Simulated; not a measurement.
| atom | x (Å) | y (Å) | z (Å) |
| --- | --- | --- | --- |
| C | 1.2152 | -1.3910 | -1.0387 |
| F | 0.1282 | -2.0975 | -1.5440 |
| F | 2.4096 | 1.1301 | 0.1285 |
| Sn | 0.5829 | 0.6877 | -0.4731 |
| H | 1.6243 | -1.9225 | -0.1581 |
| H | 2.0189 | -1.3563 | -1.7991 |

Geometry: B3LYP-D3(BJ)/def2-SVP; core potentials replace the inner electrons of Sn.

Computed with an electronic-structure code, isolated molecule in a Gaussian basis; Kohn-Sham density functional theory, functional PBE0.

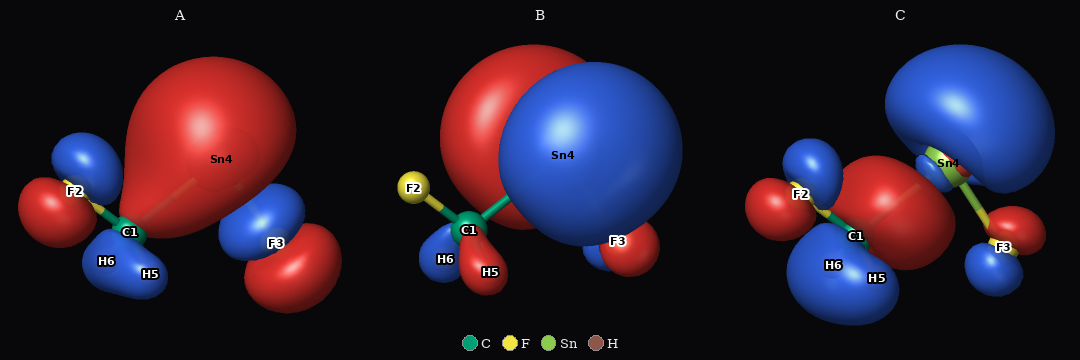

CH₂F₂Sn (SMILES F[CH2][Sn][F]). Three frontier orbitals at ±0.08 Å⁻³ᐟ² (blue and red are the two phases), in no order.

Which picture is the HOMO−1, the HOMO and the LUMO?

A is the HOMO−1 (−9.73 eV). By Hirshfeld shares it lies mainly on Sn4 (about 40 %), F3 (about 35 %), F2 (about 15 %) and C1 (about 5 %). C is the HOMO (−6.83 eV). By Hirshfeld shares it lies mainly on Sn4 (about 50 %), C1 (about 30 %) and F2 (about 10 %). B is the LUMO (−2.90 eV). It lies mainly on Sn4 (about 90 %).

What is the HOMO–LUMO gap?

3.93 eV between the orbital energies.

Cost: the run behind this (6 atoms in its input) took 19 s on one thread of Intel Xeon at 2.5 GHz (Skylake/Cascade Lake). The command was `dft run input.yaml --threads 1 --pin off --max-ram 2610MiB --events-out events.jsonl --progress --plain --runs-dir runs`. The host was shared with other jobs. The program was a development build.
